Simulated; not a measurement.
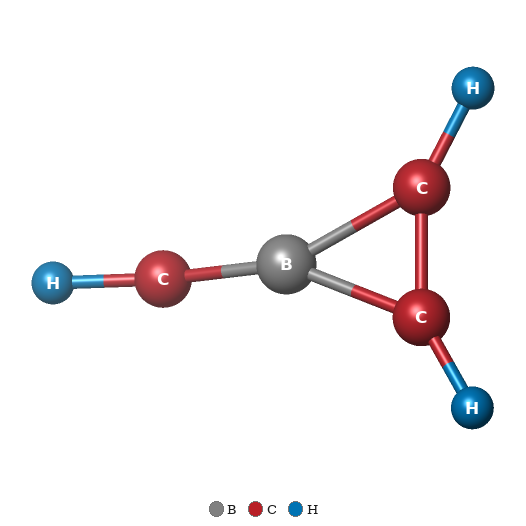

The geometry was computed by an optimisation with PBE-D4/def2-SVP. No frequency run is at hand to confirm it as a minimum. Method: RKS PBE-D4/def2-SVP.

> Give the dispersion correction at this level.

−10.5 kJ/mol.

> Estimate the dipole moment.

1.80 D.

Run time: the run behind this (7 atoms in its input) needed 28 s on 2 threads of Intel Xeon Platinum 8259CL. The host was shared, so the time is rough. The program was a development build.
